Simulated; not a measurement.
The calculation's input:

```
crystal:
  periodic: [false, false, false]
  atoms:
    - {symbol: Al, position_ang: [0.277297, -0.383185, 0.036832]}
    - {symbol: C, position_ang: [0.440874, 1.574146, 0.514870]}
    - {symbol: C, position_ang: [-1.493101, -1.178559, -0.076910]}
    - {symbol: O, position_ang: [1.670845, -1.210135, 0.560127]}
    - {symbol: H, position_ang: [0.713603, 1.174363, -1.124626]}
    - {symbol: Cl, position_ang: [0.765396, 0.416831, -2.308631]}
    - {symbol: H, position_ang: [0.945478, 1.442256, 1.481092]}
    - {symbol: H, position_ang: [1.021697, 2.369224, 0.031536]}
    - {symbol: H, position_ang: [-0.558672, 1.978729, 0.691016]}
    - {symbol: H, position_ang: [-1.470839, -2.144788, -0.589563]}
    - {symbol: H, position_ang: [-1.911622, -1.350887, 0.920169]}
    - {symbol: H, position_ang: [-2.189585, -0.533324, -0.619548]}
    - {symbol: H, position_ang: [1.788529, -2.154570, 0.483536]}
basis:
  gaussian: {orbitals: def2-TZVPP}
hamiltonian: {xc: pbe0, dispersion: d4}
output: {orbitals: {seedname: orbitals}}
```

Run with:

```sh
dft run in.yaml --threads 8 --pin off --events-out ev --progress --plain --max-ram 19148MiB
```

A transition-state structure; geometry: PBE0-D4/def2-TZVP.

All numbers below come from RKS PBE0-D4/def2-TZVPP.

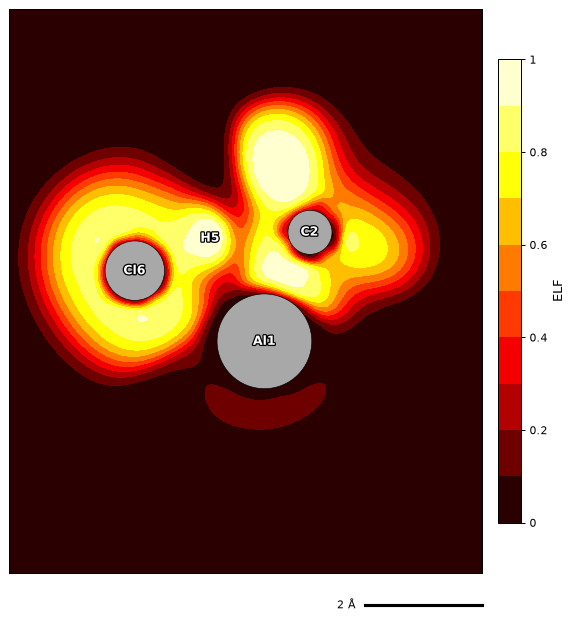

C$_{2}$H$_{8}$AlClO. ELF on the plane of atoms C2, Al1 and Cl6. Grey discs cover the atomic cores.

Q: Read the bonding off the picture.

A: The plane passes through Al, C, H and Cl nuclei.
Al–Cl (2.53 Å): the ELF peaks at about 0.80 in the valence shell of Cl, 0.8 Å from its nucleus, and is about 0.55 at the midpoint.
C–Al (2.02 Å): the ELF peaks at about 0.95 in the valence shell of C, 0.8 Å from its nucleus, and is about 0.85 at the midpoint.
Cl–H (1.41 Å): the ELF climbs to about 1 towards the hydrogen, as it does in any bond to H; a covalent bond by its length.
The ELF also peaks beside Cl6, away from the bonds: lone-pair regions.

The PBE0-D4/def2-TZVPP run behind this (13 atoms in its input) took 2 s of wall time on 8 threads of Arm Neoverse V2. The host was shared, so the time is rough. The program was a development build.
